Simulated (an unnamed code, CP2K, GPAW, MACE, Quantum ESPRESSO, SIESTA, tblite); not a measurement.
# Generalised stacking fault on (110) of a KCl-RbCl solid solution (80 atoms) in GPAW

How do the settings of GPAW change the result for generalised stacking fault on (110) of a KCl-RbCl solid solution (80 atoms)? A plane-wave run serves as the yardstick.

Calculated with GPAW 26.7.0; the method is named at each step.

## Step 1: Set-up

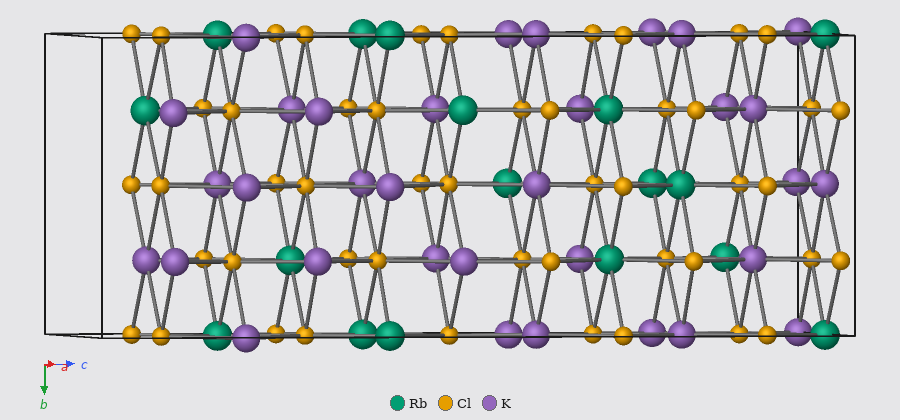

Start, viewed from the side, with the c axis across the page; rubidium teal, chlorine orange, potassium purple. Some periodic images of atoms are drawn too.

The cell holds 80 atoms: 13 Rb, 40 Cl and 27 K. Cell: a = 7.339 Å, b = 10.379 Å, c = 26.265 Å, α = 90.0°, β = 82.6°, γ = 90.0°. CsCl-type KCl lattice (a = 3.6697 Å, the value set for the mixture), cell with z along [110], 2 x 2 x 5 periods; the third cell vector is tilted by 0.917 of [001] and lengthened by 0.1 Å, so the cell holds one fault; displaced by a Gaussian of 0.01 Å; 13 of 40 K sites given to Rb at random (lattice constant by Vegard's rule between KCl and RbCl). Then every atom was moved at random, 0.02 Å r.m.s. a Cartesian component. The structure's axis is c.

The yardstick, on the same geometry:

```
method                                           : Kohn-Sham DFT, PBE, SSSP efficiency 1.3.0 pseudopotentials, plane waves (Quantum ESPRESSO 7.5); sssp-pbe-1.3.0-efficiency, cutoffs 45/360 Ry, Γ point
r.m.s. force component                           : 0.1126 eV/Å
longest force                                    : 0.3886 eV/Å
pressure                                         : 5.378 GPa
gap (highest filled to lowest empty level) : 5.531 eV
time                                             : 7.2 min on 4 MPI ranks of Arm Neoverse V2, shared host
CPU time                                         : 29 min
```

## Step 2: PBE, LCAO dzp, h 0.2 Å

Method: Kohn-Sham DFT, PBE, PAW, atomic orbitals (dzp).

Input file run.py:

```python
import numpy as np
from ase.io import read
from gpaw import GPAW, FermiDirac

atoms = read("structure.xyz")
atoms.calc = GPAW(
    mode="lcao",
    basis="dzp",
    h=0.2,
    xc="PBE",
    kpts={"size": (1, 1, 1), "gamma": True},
    occupations=FermiDirac(0.05),
    maxiter=200,
    symmetry={"point_group": False},
    txt="gpaw.txt",
)
energy = atoms.get_potential_energy(force_consistent=True)
forces = atoms.get_forces()
print(f"energy {energy:.6f} eV")
print("forces (eV/A)")
for i, (a, f) in enumerate(zip(atoms, forces)):
    print(f"{i:4d} {a.symbol:2s} {f[0]:10.5f} {f[1]:10.5f} {f[2]:10.5f}")
print(f"Fermi level {atoms.calc.get_fermi_level():.4f} eV")
for k in range(len(atoms.calc.get_ibz_k_points())):
    for s in range(atoms.calc.get_number_of_spins()):
        e = atoms.calc.get_eigenvalues(kpt=k, spin=s)
        n = np.searchsorted(e, atoms.calc.get_fermi_level())
        print(f"k {k} spin {s} levels about the Fermi level:", np.round(e[max(n - 6, 0):n], 4).tolist(), "|", np.round(e[n:n + 6], 4).tolist())
```

Input file structure.xyz:

```xyz
80
Lattice="7.33940 0.00000 0.00000 0.00000 10.37948 0.00000 3.36387 0.00000 26.04870" Properties=species:S:1:pos:R:3 pbc="T T T"
Rb 7.32250 0.02543 25.91611
Cl 1.84301 10.36910 2.59341
K 3.67618 0.00270 25.96587
Cl 5.52785 10.36381 2.62597
K 7.31918 5.18860 25.90856
Cl 1.85726 5.19991 2.57934
K 3.67137 5.19275 25.90074
Cl 5.54156 5.16109 2.60200
K 7.34536 2.61822 2.55876
Cl 1.85132 2.56913 5.15452
Rb 3.67303 2.60297 2.57596
Cl 5.51974 2.59964 5.14514
K 7.33627 0.03052 5.17093
Cl 1.83114 10.37906 7.76720
Rb 3.66154 0.01837 5.16442
Cl 5.51134 10.35665 7.78544
K 7.34883 7.75866 2.61633
Cl 1.80887 7.77537 5.19125
K 3.67336 7.77672 2.60747
Cl 5.55561 7.80246 5.17510
K 7.36779 5.20707 5.18317
Cl 1.83557 5.17801 7.78101
K 3.65628 5.16244 5.16233
Cl 5.52199 5.19701 7.80706
K 7.31497 2.59767 7.78465
Cl 1.84020 2.59622 10.35566
K 3.64340 2.59383 7.82868
Cl 5.49852 2.60681 10.35957
Rb 7.30121 10.35799 10.33274
Cl 1.85739 0.06944 12.96444
Rb 3.61205 10.37844 10.38952
Cl 5.49713 0.00602 12.95923
K 7.34169 7.77485 7.73464
Cl 1.81436 7.79374 10.36582
Rb 3.66954 7.80319 7.77476
Cl 5.53467 7.79333 10.38379
K 7.32436 5.21486 10.33300
Cl 1.79569 5.20510 12.97824
K 3.65751 5.16275 10.34941
Cl 5.47933 5.16587 12.94073
Rb 7.32346 2.57619 12.94438
Cl 9.12612 2.56114 15.55785
K 3.68955 2.59871 12.95610
Cl 5.51324 2.59975 15.56592
K 7.35111 10.34004 15.55290
Cl 9.18016 10.36370 18.17861
K 3.71848 0.03103 15.57400
Cl 5.51529 10.37035 18.10463
K 7.37310 7.80392 12.97017
Cl 9.18468 7.78274 15.57764
K 3.68727 7.76530 12.98163
Cl 5.51430 7.77413 15.57009
K 7.32382 5.16317 15.58884
Cl 9.17831 5.20168 18.17053
Rb 3.65561 5.18683 15.55316
Cl 5.51036 5.19036 18.15568
[... 20 atom lines left out ...]
K 7.34904 7.77361 23.32765
Cl 9.17374 7.80900 25.96456
Rb 3.70907 7.77984 23.33338
Cl 5.51391 7.81077 25.93930
```

Run with:

```
> OMP_NUM_THREADS=1 python run.py > output.txt
```

The program printed:

```text
energy -235.151495 eV
forces (eV/A)
   0 Rb    0.19629   -0.05710    0.11794
   1 Cl   -0.15184   -0.12340   -0.19463
   2 K     0.03464   -0.01408    0.07346
   3 Cl    0.28524   -0.06768   -0.20238
   4 K     0.20374    0.06311    0.12280
   5 Cl   -0.05447    0.11246   -0.10520
   6 K     0.06362    0.08953    0.12963
   7 Cl    0.07129    0.18973   -0.09760
   8 K    -0.03431   -0.00813    0.00824
   9 Cl   -0.27736    0.24239    0.23489
  10 Rb    0.00257   -0.04076   -0.04295
  11 Cl    0.16222    0.17697    0.26175
  12 K     0.07077    0.02501   -0.00358
  13 Cl   -0.22011    0.15717   -0.12415
  14 Rb    0.13974   -0.09467    0.01296
  15 Cl    0.09710    0.21165   -0.19918
  16 K    -0.08480    0.01147   -0.09133
  17 Cl   -0.02632   -0.12035   -0.11095
  18 K    -0.04370   -0.02369    0.00267
  19 Cl   -0.04076   -0.18511   -0.06658
  20 K     0.00046   -0.06447    0.00995
  21 Cl   -0.06337   -0.09613   -0.06577
  22 K     0.15576   -0.03126    0.04496
  23 Cl   -0.00860   -0.13162   -0.14384
[...]
72 K     0.05260    0.01554    0.03365
  73 Cl   -0.05874    0.07740   -0.08185
  74 K    -0.11337   -0.01721    0.02396
  75 Cl   -0.27613    0.13345   -0.15383
  76 K     0.02988    0.00586    0.08414
  77 Cl   -0.05504   -0.15853    0.09985
  78 Rb   -0.18053    0.13172    0.07694
  79 Cl   -0.06270   -0.18307    0.16096
Fermi level 4.6299 eV
k 0 spin 0 levels about the Fermi level: [2.2666, 2.3001, 2.3384, 2.3492, 2.3502, 2.3744] | [7.7184, 8.2447, 8.29, 9.0955, 9.1146, 9.1844]
```

gpaw.txt:

```text
Input parameters:
  mode=LCAO(),
  basis={'default': 'dzp'},
  h=0.2,
  kpts=MonkhorstPack(size=(1, 1, 1), gamma=True),
  maxiter=200,
  occupations=Occupations(name='fermi-dirac', width=0.05, fixmagmom=False),
  symmetry=Symmetry(point_group=False),
  xc=XC(name='PBE')
Unit cell  # Å
| periodic |        x |         y |         z |   lengths |    angles |
|----------|----------|-----------|-----------|-----------|-----------|
|      yes | 7.339400 |  0.000000 |  0.000000 |  7.339400 | 90.000000 |
|      yes | 0.000000 | 10.379480 |  0.000000 | 10.379480 | 82.641677 |
|      yes | 3.363870 |  0.000000 | 26.048700 | 26.265003 | 90.000000 |
Number of symmetries: 1
Symmetry operations  # r_c * U_cc + t_c -> r_c
|   | kind |            matrix            |
|---|------|------------------------------|
| 0 |  E   |  1, 0, 0,  0, 1, 0,  0, 0, 1 |
BZ-sampling:
  Number of BZ points: 1
  Number of IBZ points: 1
  Monkhorst-Pack size: [1, 1, 1]
  Monkhorst-Pack shift: [0, 0, 0]
[... lines left out ...]
        l=1, rc=13.1094 Bohr: p-type Gaussian polarization
      Number of RI-basis functions 0
Reference energy: -1998862.394227  # eV
eigensolver:
density mixing:
  MSR1-Mixer
occupation numbers:
  Fermi-Dirac:
    width: 0.0500  # eV
FastPoissonSolver using
    Stencil: 8*3+1=25 point O(h^6) finite-difference Laplacian
xc functional:
  name: PBE with 2 nearest neighbor stencil
interpolation: tri-quintic # 5. degree polynomial
convergence criteria:
- Maximum [total energy] change in last 3 cyles: 0.0005 eV / valence electron
- Maximum integral of absolute [dens]ity change: 0.0001 electrons / valence electron
- Maximum integral of absolute [eigenst]ate change: 4e-08 eV^2 / valence electron
maximum number of iterations: 200
SCF iterations
|iter     |      energy | eigst |  dens |
|---------|-------------|-------|-------|
|iter:   1| -241.137633 |      c|       |
|iter:   2| -240.056732 |      c| -1.41 |
|iter:   3| -235.166316 |      c| -1.44 |
|iter:   4| -235.147373 |      c| -1.86 |
|iter:   5| -235.151529c|      c| -2.31 |
|iter:   6| -235.151487c|      c| -3.46 |
|iter:   7| -235.151495c|      c| -4.20c|
Converged in 7 steps
Energy contributions relative to reference atoms: (reference = -1998862.394227)
Energy contributions:
  Kinetic:         685.932333
  Coulomb:        -590.090661
  Zero:              5.480306
  External:          0.000000
  Xc:             -336.473473
  Entropy:           0.000000
  Spinorbit:         0.000000
  ----------------------------
  Free energy:    -235.151495
  Extrapolated:   -235.151495
dipole moment: (76.989868, 156.632716, 654.695968)  # |e|*Ang
Fermi level: 4.630
Eigenvalues  # (at kpt = [0.000, 0.000, 0.000])
| band index |      eig [eV] | occ [0-2] |
|------------|---------------|-----------|
|          0 |       -25.991 |     2.000 |
|        ... |               |           |
|        312 |         2.235 |     2.000 |
|        313 |         2.255 |     2.000 |
[...]
|        327 |         9.414 |     0.000 |
|        ... |               |           |
|        359 |        11.284 |     0.000 |
Gap: 5.344 eV
Transition (v -> c):
  (s=0, k=0, n=319, [0.00, 0.00, 0.00]) -> (s=0, k=0, n=320, [0.00, 0.00, 0.00])
No difference between direct/indirect transitions
```

Banners, paths, timers and routine set-up lines are dropped from the logs unmarked, and long logs keep their key lines alone; longer cuts are marked.

Against the reference:

- r.m.s. force component: 0.1211 eV/Å
- r.m.s. difference of force components: 42.05 meV/Å
- longest difference of force vectors: 161.5 meV/Å
- force difference over r.m.s. force: 37.35 %
- slope of forces against the reference's: 1.008
- correlation of force components: 0.9378
- gap (highest filled to lowest empty level): 5.344 eV
- gap difference: -0.1868 eV

This run lies far from the reference in forces at the same functional.

Length of the force difference by element (eV/Å):

| element | atoms | mean | most |
| --- | --- | --- | --- |
| Cl | 40 | 0.029 | 0.072 |
| K | 27 | 0.092 | 0.16 |
| Rb | 13 | 0.091 | 0.16 |

Levels nearest the highest filled one (eV from it): -0.11, -0.07, -0.04, -0.03, -0.02, 0.00, 5.34, 5.87, 5.92, 6.72, 6.74, 6.81.

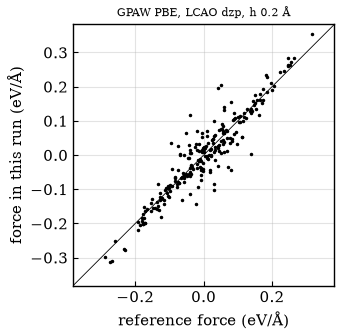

Force components against those of the reference; the line marks equality.

The surroundings of Cl10, which bears the longest force, nearest first, numbered as they follow in the input and with coordinates relative to it.

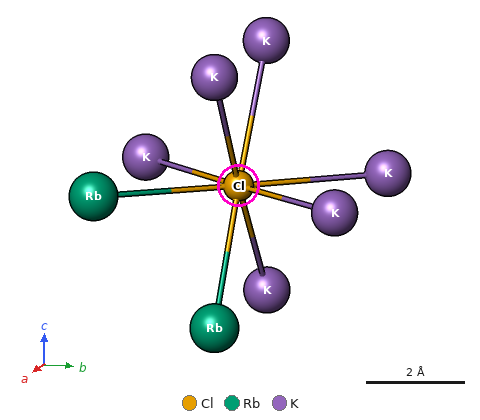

The atoms of the table, within 3.2 Å (arrows a, b, c point along x, y, z); some may hide others; the central atom is ringed.

| atom | x | y | z | distance (Å) | bonds | Fx | Fy | Fz (eV/Å) |
| --- | --- | --- | --- | --- | --- | --- | --- | --- |
| Cl10 | 0.00 | 0.00 | 0.00 | 0.00 | 8 | -0.277 | 0.242 | 0.235 |
| Rb15 | 1.81 | -2.55 | 0.01 | 3.13 | 8 | 0.140 | -0.095 | 0.013 |
| K13 | -1.85 | -2.54 | 0.02 | 3.14 | 8 | 0.071 | 0.025 | -0.004 |
| Rb11 | 1.82 | 0.03 | -2.58 | 3.16 | 8 | 0.003 | -0.041 | -0.043 |
| K23 | 1.80 | 2.59 | 0.01 | 3.16 | 8 | 0.156 | -0.031 | 0.045 |
| K9 | -1.85 | 0.05 | -2.60 | 3.19 | 8 | -0.034 | -0.008 | 0.008 |
| K21 | -1.82 | 2.64 | 0.03 | 3.21 | 8 | 0.000 | -0.064 | 0.010 |
| K27 | 1.79 | 0.02 | 2.67 | 3.22 | 8 | 0.039 | -0.040 | -0.085 |
| K25 | -1.88 | 0.03 | 2.63 | 3.23 | 8 | 0.001 | 0.008 | -0.078 |

Atoms are counted from 1 here, from 0 in the log.

Forces lie 37 % from the reference's.

## Step 3: RPBE, LCAO dzp, h 0.2 Å

Method: Kohn-Sham DFT, RPBE, PAW, atomic orbitals (dzp).

Edit run.py of step 2 so:

```diff
@@ -9,3 +9,3 @@
     h=0.2,
-    xc="PBE",
+    xc="RPBE",
     kpts={"size": (1, 1, 1), "gamma": True},
```

structure.xyz is that of step 2.

The program printed:

```text
energy -215.028328 eV
forces (eV/A)
   0 Rb    0.18295   -0.05981    0.13541
   1 Cl   -0.15728   -0.12912   -0.20321
   2 K     0.00832   -0.01156    0.07753
   3 Cl    0.30184   -0.07145   -0.21896
   4 K     0.19095    0.06837    0.14014
   5 Cl   -0.05408    0.11745   -0.11630
[...]
77 Cl   -0.06148   -0.16896    0.11352
  78 Rb   -0.18478    0.13118    0.07789
  79 Cl   -0.07158   -0.19340    0.18084
Fermi level 4.8398 eV
k 0 spin 0 levels about the Fermi level: [2.3946, 2.4262, 2.465, 2.4751, 2.4761, 2.4994] | [8.1542, 8.6689, 8.7125, 9.5244, 9.5435, 9.6137]
```

gpaw.txt:

```text
Input parameters:
  mode=LCAO(),
  basis={'default': 'dzp'},
  h=0.2,
  kpts=MonkhorstPack(size=(1, 1, 1), gamma=True),
  maxiter=200,
  occupations=Occupations(name='fermi-dirac', width=0.05, fixmagmom=False),
[... lines left out ...]
  Fermi-Dirac:
[... lines left out ...]
convergence criteria:
- Maximum [total energy] change in last 3 cyles: 0.0005 eV / valence electron
[... lines left out ...]
Converged in 7 steps
[... lines left out ...]
  Free energy:    -215.028328
[... lines left out ...]
Fermi level: 4.840
[... lines left out ...]
|        ... |               |           |
|        359 |        11.658 |     0.000 |
Gap: 5.655 eV
Transition (v -> c):
  (s=0, k=0, n=319, [0.00, 0.00, 0.00]) -> (s=0, k=0, n=320, [0.00, 0.00, 0.00])
No difference between direct/indirect transitions
```

Against the reference:

| Item | Value |
| --- | --- |
| r.m.s. force component | 0.1268 eV/Å |
| r.m.s. difference of force components | 38.98 meV/Å |
| longest difference of force vectors | 144.6 meV/Å |
| force difference over r.m.s. force | 34.62 % |
| slope of forces against the reference's | 1.074 |
| correlation of force components | 0.9538 |
| gap (highest filled to lowest empty level) | 5.655 eV |
| gap difference | 0.124 eV |

Against the first run (37 %), the force difference from the reference is 35 %; the model has changed, so this is no error of the program alone.

## Step 4: PBE, LCAO szp(dzp), h 0.2 Å

Method: Kohn-Sham DFT, PBE, PAW, atomic orbitals (szp(dzp)).

Edit run.py of step 3 so:

```diff
@@ -7,5 +7,5 @@
     mode="lcao",
-    basis="dzp",
+    basis="szp(dzp)",
     h=0.2,
-    xc="RPBE",
+    xc="PBE",
     kpts={"size": (1, 1, 1), "gamma": True},
```

structure.xyz is that of step 3.

The program printed:

```text
energy -220.944778 eV
forces (eV/A)
   0 Rb    0.35281   -0.10923    0.22228
   1 Cl   -0.17857   -0.13483   -0.19819
   2 K     0.15641    0.02896    0.15650
   3 Cl    0.30745   -0.07722   -0.20806
   4 K     0.33692    0.08610    0.23603
   5 Cl   -0.07262    0.12745   -0.10954
[...]
77 Cl   -0.03851   -0.17390    0.11541
  78 Rb   -0.22135    0.17122    0.12714
  79 Cl   -0.06379   -0.19699    0.18319
Fermi level 4.6468 eV
k 0 spin 0 levels about the Fermi level: [2.6431, 2.6765, 2.7148, 2.7411, 2.7415, 2.7583] | [7.8561, 8.3963, 8.4372, 9.5506, 9.5813, 9.658]
```

gpaw.txt:

```text
Input parameters:
  mode=LCAO(),
  basis={'default': 'szp(dzp)'},
  h=0.2,
  kpts=MonkhorstPack(size=(1, 1, 1), gamma=True),
  maxiter=200,
  occupations=Occupations(name='fermi-dirac', width=0.05, fixmagmom=False),
[... lines left out ...]
  Fermi-Dirac:
[... lines left out ...]
convergence criteria:
- Maximum [total energy] change in last 3 cyles: 0.0005 eV / valence electron
[... lines left out ...]
Converged in 7 steps
[... lines left out ...]
  Free energy:    -220.944778
[... lines left out ...]
Fermi level: 4.647
[... lines left out ...]
|        ... |               |           |
|        359 |        12.011 |     0.000 |
Gap: 5.098 eV
Transition (v -> c):
  (s=0, k=0, n=319, [0.00, 0.00, 0.00]) -> (s=0, k=0, n=320, [0.00, 0.00, 0.00])
No difference between direct/indirect transitions
```

Compared with the plane-wave run:

* r.m.s. force component: 0.146 eV/Å
* r.m.s. difference of force components: 72.59 meV/Å
* longest difference of force vectors: 322.3 meV/Å
* force difference over r.m.s. force: 64.47 %
* slope of forces against the reference's: 1.133
* correlation of force components: 0.8736
* gap (highest filled to lowest empty level): 5.098 eV
* gap difference: -0.433 eV

This is a coarse setting, run to see what it loses.

Against the first run (37 %), the force difference from the reference is 64 %, with 800 basis functions against 1280: the smaller basis costs accuracy.

## Step 5: PBE, LCAO sz(dzp), h 0.2 Å

Method: Kohn-Sham DFT, PBE, PAW, atomic orbitals (sz(dzp)).

Edit run.py of step 4 so:

```diff
@@ -7,3 +7,3 @@
     mode="lcao",
-    basis="szp(dzp)",
+    basis="sz(dzp)",
     h=0.2,
```

structure.xyz is that of step 4.

The program printed:

```text
energy -214.375436 eV
forces (eV/A)
   0 Rb    0.20624   -0.09340    0.19020
   1 Cl   -0.18083   -0.13277   -0.21655
   2 K     0.01460    0.00222    0.12440
   3 Cl    0.30487   -0.07128   -0.22769
   4 K     0.20040    0.10166    0.17146
   5 Cl   -0.07043    0.12372   -0.11933
   6 K     0.06138    0.04730    0.21010
   7 Cl    0.06430    0.21490   -0.11950
   8 K    -0.02219   -0.04592    0.01112
   9 Cl   -0.31344    0.26832    0.26055
  10 Rb    0.01951    0.00210   -0.13462
  11 Cl    0.17529    0.19286    0.29587
[...]
75 Cl   -0.28552    0.14472   -0.17028
  76 K     0.05388    0.05190    0.06143
  77 Cl   -0.04186   -0.17733    0.11053
  78 Rb   -0.16729    0.13060    0.08094
  79 Cl   -0.05729   -0.19981    0.18636
Fermi level 4.6491 eV
k 0 spin 0 levels about the Fermi level: [2.788, 2.8215, 2.8648, 2.8828, 2.8834, 2.8994] | [7.8855, 8.442, 8.4802, 9.6716, 9.7197, 10.1538]
```

gpaw.txt:

```text
Input parameters:
  mode=LCAO(),
  basis={'default': 'sz(dzp)'},
  h=0.2,
  kpts=MonkhorstPack(size=(1, 1, 1), gamma=True),
  maxiter=200,
  occupations=Occupations(name='fermi-dirac', width=0.05, fixmagmom=False),
  symmetry=Symmetry(point_group=False),
  xc=XC(name='PBE')
[... lines left out ...]
  Fermi-Dirac:
[... lines left out ...]
convergence criteria:
- Maximum [total energy] change in last 3 cyles: 0.0005 eV / valence electron
[... lines left out ...]
Converged in 7 steps
[... lines left out ...]
  Free energy:    -214.375436
[... lines left out ...]
Fermi level: 4.649
[... lines left out ...]
|          0 |       -26.278 |     2.000 |
|        ... |               |           |
|        312 |         2.751 |     2.000 |
|        313 |         2.772 |     2.000 |
[...]
|        327 |        10.268 |     0.000 |
|        ... |               |           |
|        359 |        12.499 |     0.000 |
Gap: 4.986 eV
Transition (v -> c):
  (s=0, k=0, n=319, [0.00, 0.00, 0.00]) -> (s=0, k=0, n=320, [0.00, 0.00, 0.00])
No difference between direct/indirect transitions
```

Against the reference:

```yaml
r_m_s_force_component: 0.1362 eV/Å
r_m_s_difference_of_force_components: 39.14 meV/Å
longest_difference_of_force_vectors: 171.9 meV/Å
force_difference_over_r_m_s_force: 34.75 %
slope_of_forces_against_the_reference_s: 1.171
correlation_of_force_components: 0.9682
spacing_of_highest_filled_and_lowest_empty_level: 4.986 eV
gap_difference: -0.5447 eV
```

This is a coarse setting, run to see what it loses.

Against the first run (37 %), the force difference from the reference is 35 %, with 480 basis functions against 1280: size alone doesn't set the difference here.

(Part 1 of 2 ends here.)

[Also dropped from logs without a mark: logging warnings of Python, and SIESTA's first energy breakdown and zero terms.]

[Logs are printed without paths, hosts, clocks, repeated set-up lines and the standing remarks that a program may print on its own settings, such as how far it seeks lower states.]

[Hosts, paths, dates, database ids (printed as entryN), source tags and the programs' standing remarks are cut or masked in the printed files.]
